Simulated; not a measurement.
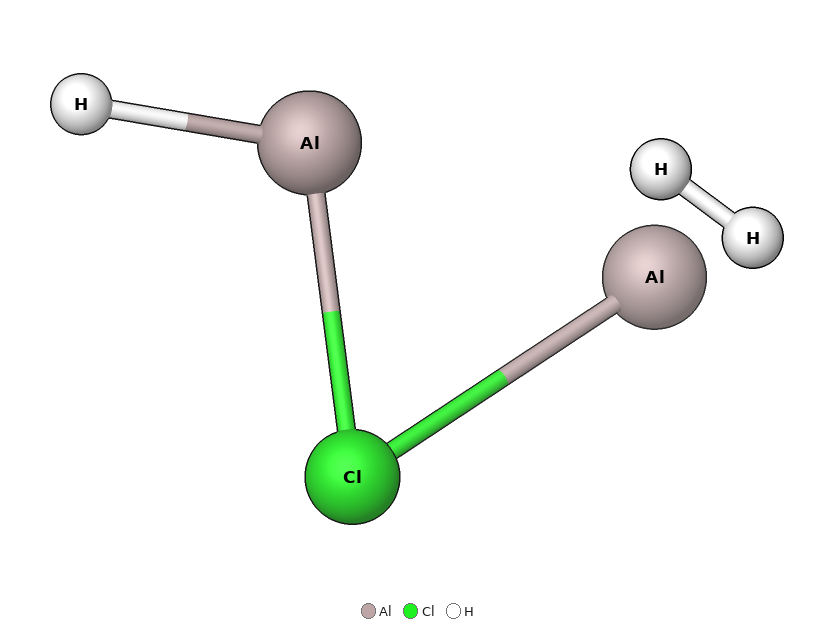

Computed geometry: PBE0-D4/def2-TZVP optimisation. No frequency run is at hand to confirm it as a minimum. Properties computed with RKS PBE0-D4/def2-TZVPP.

Computed properties:

The species is Al2ClH3.
- HOMO energy (Kohn–Sham orbital): −5.62 eV
- LUMO energy (Kohn–Sham orbital): −1.98 eV
- HOMO–LUMO gap: 3.64 eV

The PBE0-D4/def2-TZVPP run behind this (6 atoms in its input) needed 2.9 s (wall time) on 2 threads of Intel Xeon Platinum 8259CL. The host was shared with other jobs. The program was a development build.
